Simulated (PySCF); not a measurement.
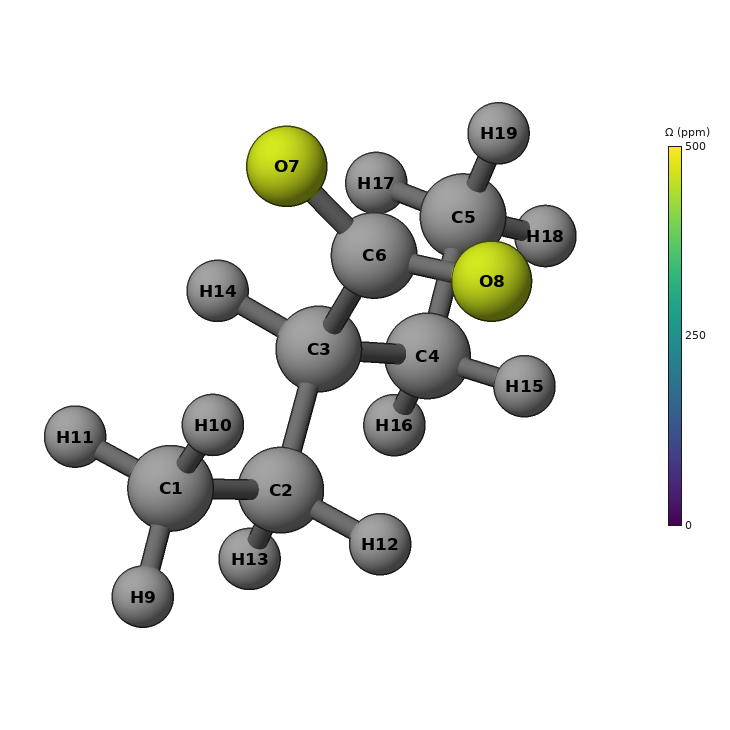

The O atoms are coloured by the span of their shielding tensor. Charge −1, singlet. Geometry: a frame of a GFN2-xTB molecular-dynamics simulation, not a minimum. Level of theory: GIAO PBE0/pcSseg-1 NMR shielding, non-relativistic, gas phase (PySCF 2.14.0). Principal shieldings σ11 ≤ σ22 ≤ σ33, span Ω = σ33 − σ11, skew κ = 3(σiso − σ22)/Ω.

Give the shielding tensors of the O atoms.

```json
{"atom": "O7", "σ11": "−296.0", "σ22": "−35.3", "σ33": "165.8", "σiso": "−55.2", "Ω": "461.8", "κ": "−0.13"}
{"atom": "O8", "σ11": "−160.1", "σ22": "−26.3", "σ33": "299.4", "σiso": "37.7", "Ω": "459.6", "κ": "0.42"}
```

Shieldings and span in ppm.

Time and hardware: the PBE0/pcSseg-1 NMR shielding run behind this (19 atoms in its input) took 83 s on one thread (processor not recorded).
